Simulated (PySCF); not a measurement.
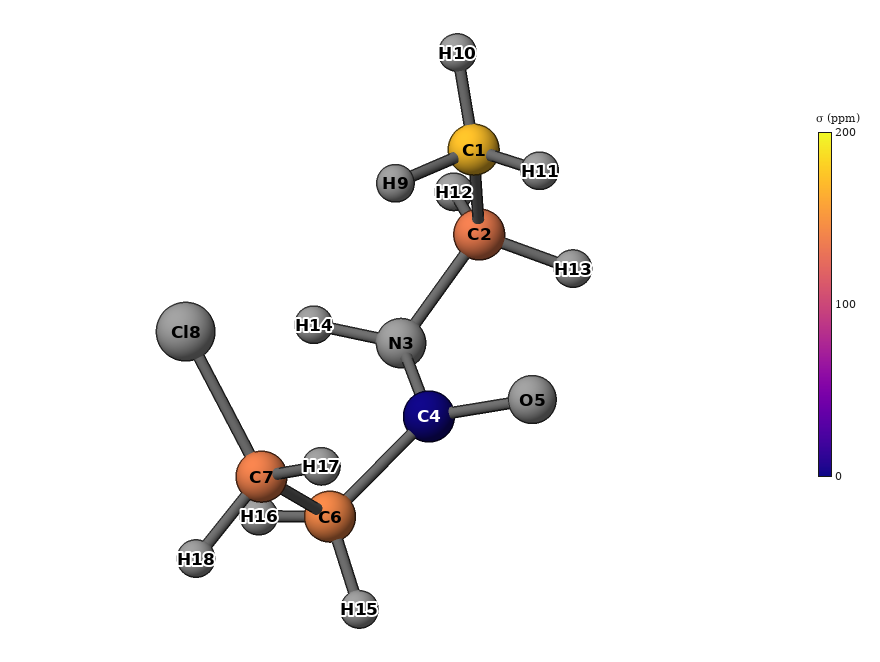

Atoms are coloured by their isotropic NMR shieldings (C only, the others grey). Geometry: a frame of a GFN2-xTB molecular-dynamics simulation, not a minimum. Level of theory: GIAO PBE0/pcSseg-1 NMR shielding, non-relativistic, gas phase (PySCF 2.14.0).

### Which C atom is the most shielded (lowest chemical shift)?

C1 (172.8 ppm).

### Which C atom is the least shielded (highest chemical shift)?

C4 (1.3 ppm).

### How wide is the range of C shifts?

171.5 ppm.

List the isotropic NMR shieldings of the C atoms.

```json
{"atom": "C1", "σ (ppm)": "172.8"}
{"atom": "C2", "σ (ppm)": "136.7"}
{"atom": "C4", "σ (ppm)": "1.3"}
{"atom": "C6", "σ (ppm)": "142.3"}
{"atom": "C7", "σ (ppm)": "138.4"}
```

The PBE0/pcSseg-1 NMR shielding run behind this (18 atoms in its input) took 88 s (wall time) on one thread (processor not recorded).
